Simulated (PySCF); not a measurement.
# C5H5ClN2O2W: geometry relaxation

C5H5ClN2O2W (WCp(NO)2Cl), SMILES [O+]#[N]->[W-]1234([Cl])(<-[N]#[O+])<-[cH]5[cH]->1[cH]->2[cH-]->3[cH]->45, computed with PBE0-D3(BJ)/def2-SVP geometry optimisation, gas phase (PySCF 2.14.0).

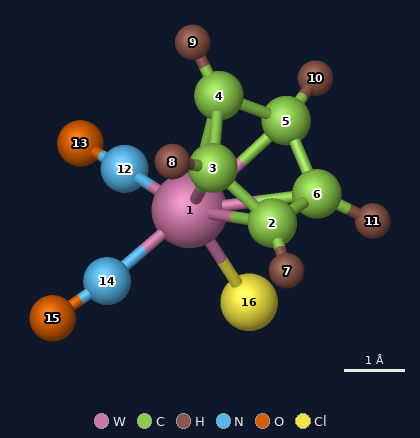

The structure as given in the input (ball-and-stick view, seen at a tilt; atoms are numbered from 1 in the order of the input). Sticks mark near contacts. Bond lengths as drawn: Cl–W 2.30 Å, C–C 1.39 to 1.56 Å, C–H 1.01 to 1.11 Å, C–W 2.25 to 2.37 Å, N–O 1.12 to 1.14 Å and N–W 1.76 to 1.89 Å.

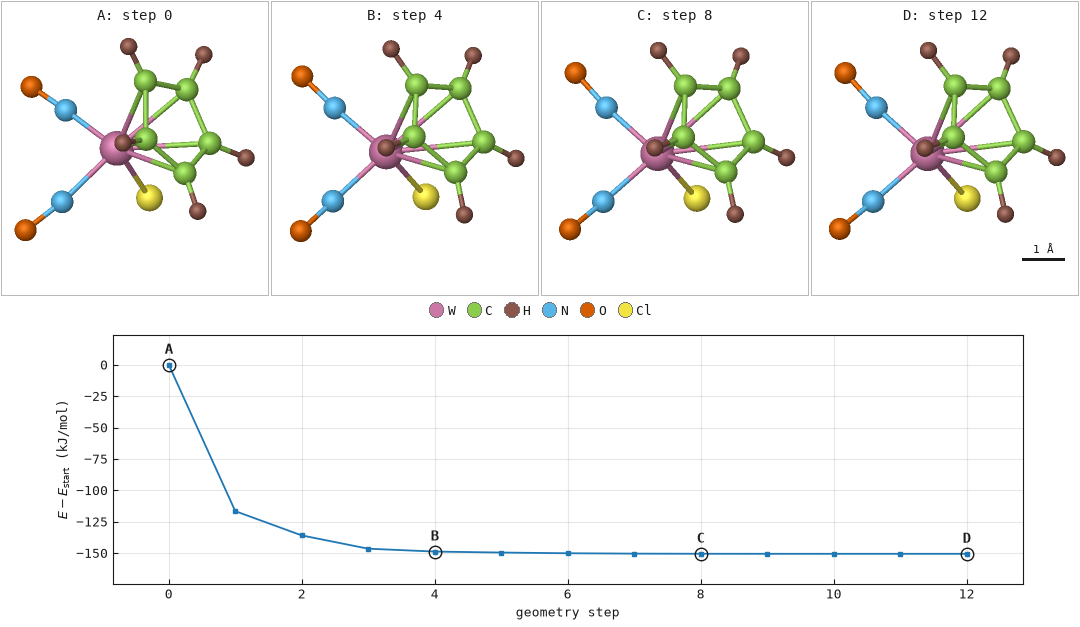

Frames of the relaxation (ball-and-stick view, seen at a tilt) above the curves, on which the letters mark them (steps are counted from 0).

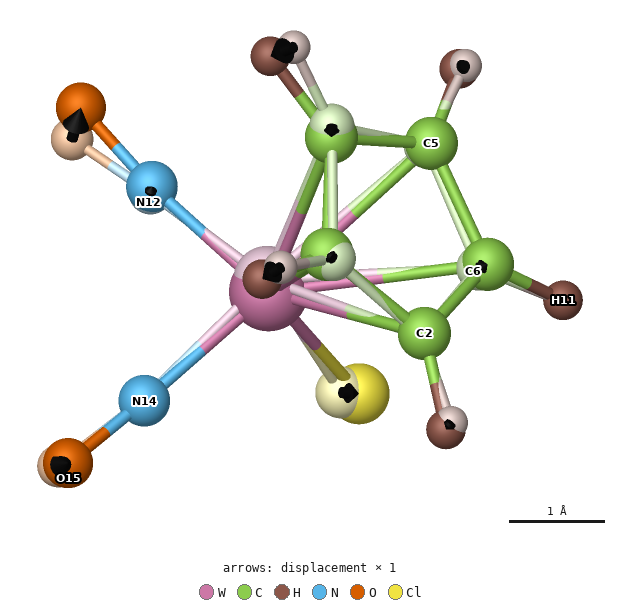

Start (faint) and end (solid) with the displacements as black arrows, at true length (ball-and-stick view, seen at a tilt). The two geometries are laid on each other by the best rigid fit. O13 moves most after the best rigid fit: 0.43 Å. Largest moves by element: O 0.43 Å, H 0.38 Å, Cl 0.22 Å, W 0.14 Å, C 0.13 Å, N 0.08 Å. Among the contacts that change: W1–C5 2.253 → 2.401 Å, C3–C4 1.559 → 1.420 Å, W1–C6 2.318 → 2.432 Å, C4–H9 1.011 → 1.089 Å. Among the angles that change: W1–C4–H9 135.6° → 119.5°, W1–C2–H7 133.0° → 121.3°, W1–C3–H8 130.9° → 119.4°. The energy falls by 150.6 kJ/mol in 12 geometry steps. The largest force component goes from 8.3 to 0.011 eV/Å. (Atoms are counted from 1 in the order of the input.)

The input that produced these results follows, with the program's output.

**Input**
```
{"job": {"xc": "PBE0", "basis": "def2-SVP", "d3": "d3bj", "grid": 1, "maxiter": 30, "shake": 0.03, "kind": "geom"}, "charge": 0, "multiplicity": 1}
W      0.041490    -0.114880    -0.862820
C     -1.286010     0.076850     1.085680
C     -0.295470     1.063110     1.134330
C      1.113750     0.395780     1.155480
C      0.741530    -1.031800     1.072800
C     -0.665190    -1.169440     1.076080
H     -2.297440     0.272670     1.238900
H     -0.330530     2.143300     1.335620
H      1.972900     0.858200     1.420540
H      1.472340    -1.804650     1.289010
H     -1.198380    -2.141450     1.170020
N      1.426980    -0.045710    -1.938830
O      2.299650     0.054600    -2.638880
N     -0.783300     1.201630    -1.945870
O     -1.164580     2.041760    -2.621310
Cl    -1.082090    -1.833940    -1.904330
```

The first line tells a small driver script what to run in PySCF; the rest is the geometry in Å.

Run as:
```bash
OMP_NUM_THREADS=1 python <driver script> task.json out
```

**Output**
```
step   0  E = -979.63253345  max force = 0.161805
step   1  E = -979.67693701  max force = 0.035505
step   2  E = -979.68429686  max force = 0.020465
step   3  E = -979.68832867  max force = 0.013228
step   4  E = -979.68919258  max force = 0.004153
step   5  E = -979.68948925  max force = 0.003070
step   6  E = -979.68970672  max force = 0.003526
step   7  E = -979.68982001  max force = 0.002895
step   8  E = -979.68986325  max force = 0.000908
step   9  E = -979.68987510  max force = 0.000605
step  10  E = -979.68987906  max force = 0.000936
step  11  E = -979.68987921  max force = 0.000544
step  12  E = -979.68988021  max force = 0.000205
optimisation converged
```

**Trajectory as extended XYZ (Å, eV, eV/Å), 13 frames, from step=0 to step=12**
```
16
Properties=species:S:1:pos:R:3:forces:R:3 step=0 energy=-26657.15903
W     0.0415   -0.1149   -0.8628   -3.2248   2.9899  -0.2837
C    -1.2860    0.0769    1.0857    1.2112   0.2457   0.7319
C    -0.2955    1.0631    1.1343    4.7356   0.0423   0.6104
C     1.1138    0.3958    1.1555   -8.3204  -2.1993  -0.9466
C     0.7415   -1.0318    1.0728    1.5495   1.1686   1.7052
C    -0.6652   -1.1694    1.0761   -0.0821  -1.8843   0.9305
H    -2.2974    0.2727    1.2389   -2.0289   0.2106  -0.1598
H    -0.3305    2.1433    1.3356   -0.5714  -0.2651  -0.4846
H     1.9729    0.8582    1.4205    3.2018   1.4976   0.4100
H     1.4723   -1.8047    1.2890   -0.0531  -0.4119  -0.3808
H    -1.1984   -2.1414    1.1700    0.4068   0.6683  -0.4697
N     1.4270   -0.0457   -1.9388   -1.5196  -0.2116   1.0628
O     2.2997    0.0546   -2.6389    4.1318   0.3701  -2.9624
N    -0.7833    1.2016   -1.9459    1.8933  -2.2168   1.3276
O    -1.1646    2.0418   -2.6213   -0.8287   1.3945  -0.6312
Cl   -1.0821   -1.8339   -1.9043   -0.5010  -1.3986  -0.4596
16
Properties=species:S:1:pos:R:3:forces:R:3 step=1 energy=-26658.36731
W     0.0112   -0.1001   -0.8913    0.2038   0.0410  -1.8257
C    -1.2828    0.0876    1.1392   -0.6074   0.1562   0.2232
C    -0.2691    1.0770    1.1278    1.4894  -0.7302   0.2741
C     0.9884    0.3742    1.1349   -0.3216   0.2981   0.5651
C     0.7348   -1.0410    1.1277    0.1988   0.5753   0.8242
C    -0.6715   -1.1861    1.1353    0.0054  -0.3152   0.3910
H    -2.3464    0.2920    1.2717   -0.0090  -0.1356  -0.3652
H    -0.3126    2.1565    1.2656   -0.4040  -0.0005  -0.2886
H     1.9280    0.8760    1.3617    0.2252  -0.1407  -0.4604
H     1.4778   -1.8190    1.3076   -0.0778  -0.0267  -0.3328
H    -1.1887   -2.1399    1.1934   -0.1373  -0.0408  -0.2605
N     1.4984   -0.0122   -2.0153   -1.2120  -0.1762   1.0555
O     2.4381    0.0836   -2.6834    0.3249   0.0960  -0.0966
N    -0.7556    1.1867   -1.9255    0.5298  -0.3042   0.1383
O    -1.1760    2.0789   -2.5280   -0.4372   0.5789  -0.1762
Cl   -1.1083   -1.9480   -1.9551    0.2291   0.1247   0.3346
16
Properties=species:S:1:pos:R:3:forces:R:3 step=2 energy=-26658.56758
W     0.0056   -0.0979   -0.9020   -0.2813  -0.2665  -1.0523
C    -1.2954    0.0785    1.1312    0.0140   0.0461   0.1311
C    -0.2435    1.0458    1.1151   -0.1979   0.3666   0.2180
C     0.9950    0.3752    1.1280    0.6219   0.0036   0.5922
C     0.7329   -1.0266    1.1607   -0.0190  -0.1949   0.3703
C    -0.6777   -1.1971    1.1520    0.2015   0.1188   0.2356
H    -2.3697    0.2824    1.2057    0.2470  -0.0549  -0.2386
H    -0.3174    2.1267    1.2032   -0.2958   0.0986  -0.2097
H     1.9639    0.8726    1.2809   -0.2347  -0.2714  -0.3369
H     1.4766   -1.8084    1.3060   -0.0186  -0.0740  -0.2565
H    -1.1961   -2.1513    1.1712   -0.0507  -0.0879  -0.1412
N     1.4895   -0.0045   -1.9775   -0.1276  -0.0420   0.2725
O     2.4623    0.1069   -2.6059   -0.0402   0.0300   0.1273
N    -0.7550    1.2070   -1.9172    0.0911   0.1366   0.0413
O    -1.2160    2.1255   -2.4610   -0.0834   0.0741   0.0376
Cl   -1.0894   -1.9687   -1.9241    0.1737   0.1172   0.2091
16
Properties=species:S:1:pos:R:3:forces:R:3 step=3 energy=-26658.67729
W    -0.0066   -0.0959   -0.9140   -0.6367  -0.2088  -0.0017
C    -1.2885    0.0689    1.1158    0.1822  -0.0005   0.1457
C    -0.2416    1.0503    1.1080   -0.3439  -0.1212   0.0360
C     0.9964    0.3637    1.1379    0.5869   0.1927   0.2188
C     0.7406   -1.0400    1.1810   -0.3541   0.0296   0.0378
C    -0.6709   -1.2094    1.1641    0.1251   0.2024  -0.0184
H    -2.3626    0.2634    1.1163    0.1007  -0.0054  -0.0598
H    -0.3751    2.1317    1.1210   -0.0026  -0.0162  -0.0539
H     1.9844    0.8380    1.2001   -0.2438  -0.1391  -0.1018
H     1.4816   -1.8332    1.2583    0.0258  -0.0086  -0.1006
H    -1.1937   -2.1638    1.1344    0.0010  -0.0059  -0.0159
N     1.4886    0.0111   -1.9258    0.6802   0.1263  -0.3585
O     2.5025    0.1450   -2.4892   -0.1566  -0.0349   0.1624
N    -0.7682    1.2399   -1.8933   -0.1418   0.2214   0.0588
O    -1.2663    2.1850   -2.3638    0.1630  -0.1959   0.0782
Cl   -1.0550   -1.9886   -1.8844    0.0147  -0.0359  -0.0272
16
Properties=species:S:1:pos:R:3:forces:R:3 step=4 energy=-26658.70080
W    -0.0171   -0.0950   -0.9197   -0.1218  -0.1854   0.0812
C    -1.2904    0.0591    1.1177    0.1709   0.0325   0.0613
C    -0.2471    1.0403    1.1105   -0.1898   0.0111  -0.0337
C     0.9998    0.3610    1.1407    0.0408   0.0570   0.0244
C     0.7331   -1.0409    1.1773   -0.0456  -0.0902  -0.0149
C    -0.6736   -1.2154    1.1625    0.0475   0.0846  -0.0891
H    -2.3615    0.2515    1.0984   -0.0127   0.0296  -0.0048
H    -0.3986    2.1191    1.1020    0.0536   0.0109   0.0015
H     1.9867    0.8258    1.1685   -0.0685  -0.0164  -0.0101
H     1.4743   -1.8368    1.2223    0.0265  -0.0105  -0.0372
H    -1.1956   -2.1702    1.1167    0.0266   0.0027   0.0205
N     1.5073    0.0259   -1.9094    0.2135   0.0898  -0.1208
O     2.5411    0.1674   -2.4325   -0.1489  -0.0254   0.1403
N    -0.7761    1.2557   -1.8745   -0.0592   0.1012   0.0171
O    -1.2701    2.2128   -2.3227    0.0799  -0.0634   0.0212
Cl   -1.0466   -1.9943   -1.8912   -0.0129  -0.0280  -0.0569
16
Properties=species:S:1:pos:R:3:forces:R:3 step=5 energy=-26658.70887
W    -0.0255   -0.0960   -0.9214   -0.0446  -0.1579   0.0856
C    -1.2906    0.0529    1.1202    0.0300   0.0097   0.0101
C    -0.2522    1.0342    1.1119   -0.0457   0.0244  -0.0211
C     0.9950    0.3544    1.1391   -0.0303  -0.0239  -0.0496
C     0.7309   -1.0499    1.1655    0.0283   0.0115  -0.0191
C    -0.6744   -1.2211    1.1533   -0.0066  -0.0134  -0.0730
H    -2.3611    0.2472    1.0985   -0.0295   0.0120   0.0102
H    -0.4022    2.1134    1.1006    0.0467   0.0037   0.0195
H     1.9790    0.8181    1.1553    0.0456   0.0392   0.0141
H     1.4740   -1.8459    1.1917    0.0029   0.0099  -0.0074
H    -1.1950   -2.1758    1.1024    0.0018  -0.0063   0.0214
N     1.5129    0.0383   -1.8924   -0.0275   0.0413   0.0079
O     2.5594    0.1868   -2.3834    0.0008   0.0029   0.0428
N    -0.7782    1.2680   -1.8617    0.0146   0.0103  -0.0166
O    -1.2587    2.2348   -2.3014    0.0151   0.0237   0.0046
Cl   -1.0479   -1.9932   -1.9118   -0.0016   0.0128  -0.0294
16
Properties=species:S:1:pos:R:3:forces:R:3 step=6 energy=-26658.71479
W    -0.0380   -0.0977   -0.9229   -0.0178  -0.0627   0.0388
C    -1.2926    0.0434    1.1233   -0.0627  -0.0090  -0.0255
C    -0.2556    1.0240    1.1157    0.0867   0.0160  -0.0107
C     0.9923    0.3432    1.1323   -0.0971  -0.0491  -0.0728
C     0.7276   -1.0618    1.1462    0.0588   0.0348  -0.0177
C    -0.6781   -1.2321    1.1380    0.0014  -0.0201  -0.0266
H    -2.3631    0.2415    1.1054   -0.0145  -0.0071   0.0179
H    -0.3972    2.1044    1.1102    0.0090  -0.0044   0.0226
H     1.9753    0.8078    1.1400    0.0693   0.0401   0.0249
H     1.4721   -1.8569    1.1526   -0.0063   0.0033   0.0144
H    -1.1980   -2.1871    1.0838   -0.0091   0.0008   0.0129
N     1.5145    0.0546   -1.8700   -0.1813  -0.0240   0.0897
O     2.5760    0.2140   -2.3209    0.1287   0.0349  -0.0372
N    -0.7766    1.2853   -1.8485    0.0579  -0.0597  -0.0298
O    -1.2360    2.2669   -2.2764   -0.0270   0.0765  -0.0005
Cl   -1.0571   -1.9833   -1.9424    0.0042   0.0297  -0.0003
16
Properties=species:S:1:pos:R:3:forces:R:3 step=7 energy=-26658.71787
W    -0.0503   -0.0978   -0.9254   -0.0152   0.0071   0.0068
C    -1.2947    0.0345    1.1254   -0.0512  -0.0090  -0.0385
C    -0.2548    1.0125    1.1195    0.0845   0.0236  -0.0075
C     0.9910    0.3293    1.1230   -0.0301  -0.0196  -0.0526
C     0.7254   -1.0749    1.1265    0.0241   0.0239  -0.0208
C    -0.6814   -1.2421    1.1232   -0.0014  -0.0423   0.0144
H    -2.3651    0.2359    1.1148    0.0022  -0.0167   0.0191
H    -0.3882    2.0938    1.1237   -0.0164  -0.0042   0.0175
H     1.9751    0.7944    1.1265    0.0342   0.0164   0.0238
H     1.4695   -1.8704    1.1181   -0.0116  -0.0019   0.0228
H    -1.2026   -2.1962    1.0673   -0.0141  -0.0006   0.0031
N     1.5126    0.0687   -1.8507   -0.1489  -0.0462   0.0695
O     2.5864    0.2410   -2.2673    0.1253   0.0395  -0.0468
N    -0.7727    1.3036   -1.8383    0.0439  -0.0471  -0.0234
O    -1.2128    2.3011   -2.2501   -0.0259   0.0606   0.0012
Cl   -1.0717   -1.9673   -1.9698    0.0004   0.0164   0.0113
16
Properties=species:S:1:pos:R:3:forces:R:3 step=8 energy=-26658.71905
W    -0.0586   -0.0956   -0.9282   -0.0157   0.0436  -0.0185
C    -1.2942    0.0276    1.1264   -0.0352   0.0101  -0.0315
C    -0.2513    1.0040    1.1226    0.0404  -0.0047  -0.0062
C     0.9922    0.3180    1.1153    0.0056  -0.0019  -0.0208
C     0.7233   -1.0855    1.1120    0.0116  -0.0045  -0.0206
C    -0.6842   -1.2509    1.1133    0.0158  -0.0087   0.0313
H    -2.3644    0.2306    1.1243    0.0036  -0.0107   0.0136
H    -0.3805    2.0858    1.1369   -0.0249  -0.0053   0.0087
H     1.9781    0.7821    1.1199   -0.0014  -0.0087   0.0140
H     1.4652   -1.8826    1.0969   -0.0041  -0.0056   0.0179
H    -1.2083   -2.2035    1.0566   -0.0072   0.0042  -0.0040
N     1.5093    0.0782   -1.8414   -0.0429  -0.0313   0.0190
O     2.5897    0.2617   -2.2391    0.0467   0.0211  -0.0208
N    -0.7684    1.3195   -1.8322    0.0152  -0.0150   0.0022
O    -1.1959    2.3287   -2.2298   -0.0056   0.0157   0.0040
Cl   -1.0865   -1.9520   -1.9871   -0.0021   0.0016   0.0118
16
Properties=species:S:1:pos:R:3:forces:R:3 step=9 energy=-26658.71937
W    -0.0621   -0.0922   -0.9303   -0.0036   0.0209  -0.0143
C    -1.2939    0.0239    1.1264    0.0174   0.0049  -0.0167
C    -0.2480    0.9982    1.1245    0.0075  -0.0021  -0.0018
C     0.9943    0.3100    1.1112    0.0127   0.0144   0.0003
C     0.7230   -1.0928    1.1037   -0.0160  -0.0044  -0.0116
C    -0.6850   -1.2552    1.1085    0.0030  -0.0158   0.0239
H    -2.3639    0.2275    1.1304    0.0048  -0.0043   0.0072
H    -0.3772    2.0798    1.1461   -0.0141  -0.0005   0.0017
H     1.9814    0.7723    1.1191   -0.0146  -0.0121   0.0036
H     1.4628   -1.8919    1.0873   -0.0024  -0.0034   0.0089
H    -1.2118   -2.2062    1.0509   -0.0024  -0.0005  -0.0072
N     1.5068    0.0835   -1.8408    0.0311  -0.0022  -0.0156
O     2.5889    0.2736   -2.2334   -0.0195  -0.0010   0.0038
N    -0.7657    1.3305   -1.8271   -0.0045   0.0195   0.0099
O    -1.1875    2.3459   -2.2157    0.0037  -0.0075   0.0010
Cl   -1.0966   -1.9410   -1.9945   -0.0031  -0.0060   0.0070
16
Properties=species:S:1:pos:R:3:forces:R:3 step=10 energy=-26658.71948
W    -0.0633   -0.0883   -0.9318    0.0027   0.0134  -0.0123
C    -1.2919    0.0208    1.1263    0.0046   0.0044  -0.0032
C    -0.2451    0.9943    1.1267   -0.0189  -0.0078   0.0023
C     0.9960    0.3045    1.1097    0.0136   0.0048   0.0093
C     0.7223   -1.0981    1.0986   -0.0051  -0.0119  -0.0046
C    -0.6854   -1.2594    1.1054    0.0048   0.0079   0.0100
H    -2.3617    0.2246    1.1348   -0.0006   0.0032   0.0012
H    -0.3757    2.0756    1.1536   -0.0026  -0.0011  -0.0022
H     1.9838    0.7649    1.1209   -0.0093  -0.0092  -0.0033
H     1.4605   -1.8986    1.0825    0.0034  -0.0007   0.0004
H    -1.2144   -2.2092    1.0457    0.0029   0.0008  -0.0065
N     1.5049    0.0879   -1.8438    0.0481   0.0133  -0.0236
O     2.5864    0.2809   -2.2372   -0.0422  -0.0120   0.0136
N    -0.7641    1.3401   -1.8220   -0.0077   0.0163   0.0161
O    -1.1835    2.3588   -2.2050    0.0082  -0.0156   0.0010
Cl   -1.1031   -1.9328   -1.9980   -0.0021  -0.0058   0.0018
16
Properties=species:S:1:pos:R:3:forces:R:3 step=11 energy=-26658.71948
W    -0.0635   -0.0847   -0.9325    0.0112  -0.0056   0.0006
C    -1.2912    0.0182    1.1263    0.0100  -0.0057   0.0047
C    -0.2437    0.9907    1.1292   -0.0149  -0.0022   0.0052
C     0.9972    0.3002    1.1097   -0.0036   0.0000   0.0088
C     0.7224   -1.1023    1.0948   -0.0057  -0.0023   0.0026
C    -0.6853   -1.2623    1.1026   -0.0035   0.0047  -0.0018
H    -2.3609    0.2224    1.1372   -0.0007   0.0042  -0.0019
H    -0.3755    2.0718    1.1598    0.0068   0.0007  -0.0029
H     1.9853    0.7591    1.1228   -0.0007  -0.0009  -0.0050
H     1.4599   -1.9036    1.0778    0.0027   0.0013  -0.0039
H    -1.2153   -2.2112    1.0397    0.0036  -0.0017  -0.0042
N     1.5037    0.0922   -1.8469    0.0265   0.0146  -0.0145
O     2.5841    0.2857   -2.2423   -0.0280  -0.0113   0.0088
N    -0.7634    1.3478   -1.8159   -0.0059   0.0115   0.0051
O    -1.1816    2.3683   -2.1951    0.0028  -0.0050  -0.0005
Cl   -1.1066   -1.9263   -2.0008   -0.0008  -0.0025  -0.0012
16
Properties=species:S:1:pos:R:3:forces:R:3 step=12 energy=-26658.71951
W    -0.0633   -0.0834   -0.9324    0.0105   0.0011   0.0000
C    -1.2910    0.0170    1.1266    0.0010  -0.0064   0.0047
C    -0.2438    0.9896    1.1307   -0.0069   0.0001   0.0047
C     0.9972    0.2991    1.1104   -0.0058  -0.0025   0.0057
C     0.7225   -1.1035    1.0938   -0.0010   0.0003   0.0027
C    -0.6851   -1.2634    1.1014   -0.0045   0.0022  -0.0029
H    -2.3606    0.2215    1.1376   -0.0003   0.0027  -0.0019
H    -0.3756    2.0707    1.1621    0.0064   0.0002  -0.0020
H     1.9853    0.7579    1.1238    0.0029   0.0014  -0.0037
H     1.4601   -1.9046    1.0758    0.0017   0.0014  -0.0037
H    -1.2150   -2.2123    1.0369    0.0026  -0.0017  -0.0030
N     1.5033    0.0940   -1.8479   -0.0002   0.0050  -0.0025
O     2.5832    0.2863   -2.2447   -0.0053  -0.0043   0.0003
N    -0.7635    1.3504   -1.8135   -0.0009  -0.0009   0.0018
O    -1.1817    2.3711   -2.1920   -0.0001   0.0016   0.0006
Cl   -1.1065   -1.9245   -2.0020    0.0000   0.0001  -0.0006
```

**Results in brief**

| quantity | value |
| --- | --- |
| outcome | converged |
| total energy | −979.689880 hartree |
| dipole moment | 4.96 D |
| point group | Cs |
| hardware | 1 CPU thread, shared host |
| wall time | 6.6 min |
| peak memory | 0.98 GiB |

Hardware: one thread of Arm Neoverse V2. The machine was shared with other jobs.
